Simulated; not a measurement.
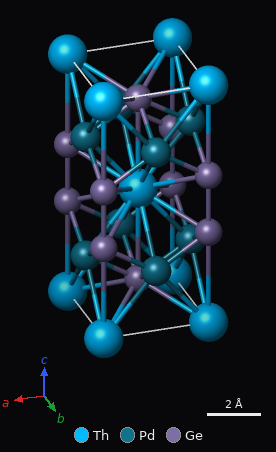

This is the input geometry for a relaxation of solid ThGe$_{2}$Pd$_{2}$ (built on the ThCr2Si2 type). The picture is a ball-and-stick view of the conventional cell (2 times the calculation's cell), seen from a free direction. Lengths and directions refer to the drawn axes.

The calculation used an electronic-structure code, DFT PBEsol, scalar-relativistic, plane waves, PAW.

The input:
```yaml
crystal:
  lattice:
    - [-2.1266920845, 2.1266920845, 5.0991915921]
    - [2.1266920845, -2.1266920845, 5.0991915921]
    - [2.1266920845, 2.1266920845, -5.0991915921]
  atoms:
    - { symbol: Th, position: [0.0, 0.0, 0.0] }
    - { symbol: Pd, position: [0.75, 0.25, 0.5] }
    - { symbol: Pd, position: [0.25, 0.75, 0.5] }
    - { symbol: Ge, position: [0.3800939171, 0.3800939171, 0.0] }
    - { symbol: Ge, position: [0.6199060829, 0.6199060829, 0.0] }
basis:
  ecutwfc: 420
  ecutrho_ratio: 4
kpoints:
  mp_grid: { grid: [10, 10, 10] }
hamiltonian:
  xc: pbesol
scf:
  occupations: { method: gaussian, width: 0.05 }
output:
  forces: true
  stress: true
  eigenvalues: true
relax:
  f_tol: 0.01
  max_steps: 40
  cell: { stress_tol: 0.1, fix: [volume] }
```

Command:
```bash
dft run input.yaml --threads 4 --pin off --max-ram 8192MiB --backend cpu --events-out ev --progress --plain --runs-dir out
```

**Where does the relaxation end?**

The energy falls by 0.6 meV per atom in 2 accepted moves (3 points after the start). The largest force component goes from 0.057 to 0.0074 eV/Å. Pressure: 0.05 GPa at the start and 0.20 GPa at the end. The SCF was repeated once at an unchanged geometry on a basis and grid sized afresh for the cell, which shifted the energy by less than 0.05 meV per atom at most. The largest moves relative to the cell, 0.011 Å, are those of Ge4 and Ge5. Ge5 goes along +c. Pd and Th stay in place. The drawn cell changes at constant volume: a = b 4.253 → 4.273 Å (+0.5 %), c 10.198 → 10.105 Å (−0.9 %). Near-neighbour distances that change, for instance: Th1–Ge4 3.876 → 3.830 Å, Th1–Ge4 (another image) 3.247 → 3.259 Å, Th1–Pd2 3.320 → 3.309 Å. The space group stays I4/mmm (No. 139).

Step by step:

| step | E − E(0), meV/atom | largest force component, eV/Å | pressure, GPa | note |
| --- | --- | --- | --- | --- |
| 0 | 0.00 | 0.0575 | 0.05 |  |
| 1 | -0.50 | 0.0287 | 0.15 |  |
| 2 | -0.56 | 0.0074 | 0.20 |  |
| 3 | -0.56 | 0.0074 | 0.20 | same geometry, new basis |

Final geometry:

```
Th Pd Ge
1.0
    -2.13645    2.13645    5.05272
     2.13645   -2.13645    5.05272
     2.13645    2.13645   -5.05272
Th Pd Ge
1 2 2
Cartesian
  0.0000 0.0000 0.0000
  0.0000 2.1364 2.5264
  2.1364 0.0000 2.5264
  2.1364 2.1364 -1.2222
  2.1364 2.1364 1.2222
```

After the run, drawn alike:

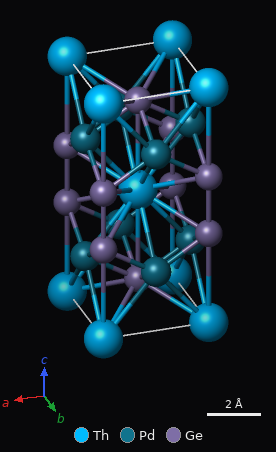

Cost: a run of the PBEsol fixed-volume relaxation behind this (5 atoms in its input) took 12 s of wall time on 4 threads of Intel Xeon 6975P-C (Granite Rapids), with a peak memory of 0.77 GiB. The host was shared, and the program was a development build.
